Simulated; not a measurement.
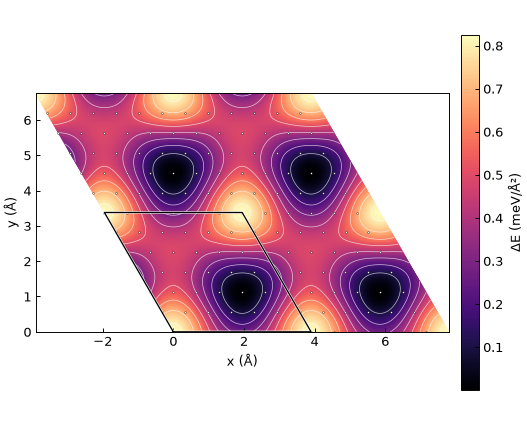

A bilayer with SiGe on GaP, the upper one turned by 180 degrees about the normal (4 atoms in the cell). 
- The upper layer of a bilayer is slid over the lower one; relaxed at each slide: nothing; the origin of the map has Ge4 above Ga1; the distance between the facing planes is held at 4.25 Å.
- Places are given modulo a cell vector. The map is drawn in real space over the plane of the slide.
- Grid: 6 × 6 points; 10 points were computed and 26 follow by symmetry.
- Energies: meV/Å², counted from the lowest grid point.
- At a held distance the lowest stacking need not be the one that binds best once the distance relaxes.
- Level of theory: DFT PBE+D3(BJ), scalar-relativistic, plane waves, PAW. Settings: cutoff 420 eV, k-mesh 9×9×1, gaussian smearing 0.1 eV, no spin polarisation.

Drawn: a smooth colour map with a few white contour lines, dots at the grid points, the outline of one cell of the 2 × 2 shown. Between grid points the surface is interpolated.

The lowest grid point is at (4/6, 2/6) of the cell vectors. The highest grid point, (0/6, 0/6) of the cell vectors, lies 0.82 meV/Å² above the lowest. On the interpolated surface the easiest way out of the lowest well to its copy in the next cell or period passes a barrier of about 0.47 meV/Å². Facing atoms of the upper layer at the lowest point: Ge above a hollow; at the highest: Ge above Ga.

The scan is repeated with relaxation at each point (the heights of all atoms); all else is set up alike. 

Question: How does the landscape change?

Answer: The lowest place stays at (4/6, 2/6) of the cell vectors. The span from the lowest to the highest grid point grows from 0.82 to 10.34 meV/Å². The easiest pass out of the lowest well goes from about 0.47 to about 6.6 meV/Å² on the interpolated surfaces. In the new map: facing atoms of the upper layer at the lowest point: Ge above a hollow, the Si behind them above Ga; at the highest: Ge above Ga, the Si behind them above P. The relaxed distance between the facing planes is 2.69 Å at the lowest and 3.00 Å at the highest point.

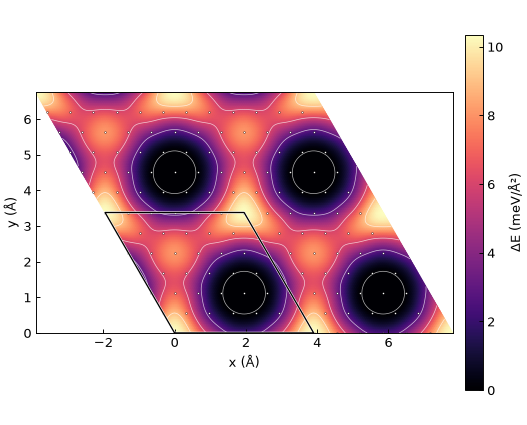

The map after the change, on a colour scale of its own. The picture shows a smooth colour map with a few white contour lines, dots at the grid points, the outline of one cell of the 2 × 2 shown. Between grid points the surface is interpolated.

PAW datasets: the set soft_1.

Of two timed runs behind this (inputs of 4 atoms), the shorter took 3 min of wall time and the longer 13 min, on one thread of Arm Neoverse V1 or Arm Neoverse V2. Launch command: `dft run input.yaml --threads 1 --pin off --max-ram 3072MiB --backend cpu --events-out ev --progress --plain --runs-dir out`. The hosts were shared with other jobs. The program was a development build.
